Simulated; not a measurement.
# Vibrational modes of Ga₂O₃

Ga₂O₃ (space group C2/m, No. 12); a = 12.134 Å, b = 3.016 Å, c = 5.750 Å and β = 103.7°. Drawn are three of the zone-centre modes. The arrows give direction and relative size of each atom's displacement. Modes computed with LDA by linear response (a plane-wave cutoff of 420 eV and 8 × 8 × 4 k-points), at the computed lattice constants.

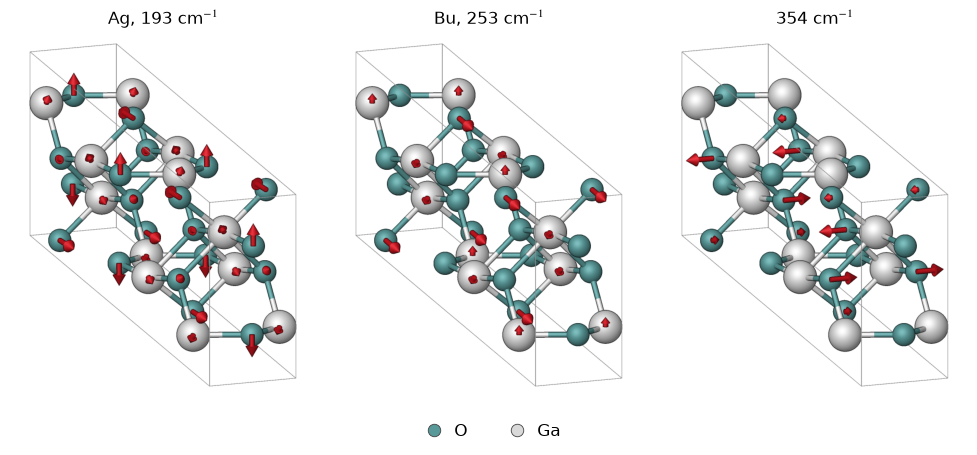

The Ag mode at 193 cm⁻¹: O has 61 % of the kinetic energy. It absorbs no infrared light. The Bu mode at 253 cm⁻¹: O has 51 % of the kinetic energy. It absorbs infrared light. The mode at 354 cm⁻¹: O has 99 % of the kinetic energy. It absorbs no infrared light. For polar vibrations these are the transverse frequencies; the longitudinal partner, which the crystal's own electric field lifts, lies higher.

Measured cost: 6.9 min on 8 threads of Arm Neoverse V1, shared host (DFPT phonons, LDA, Ga2O3, 10 atoms, k-mesh 8×8×4, cutoff 420 eV).
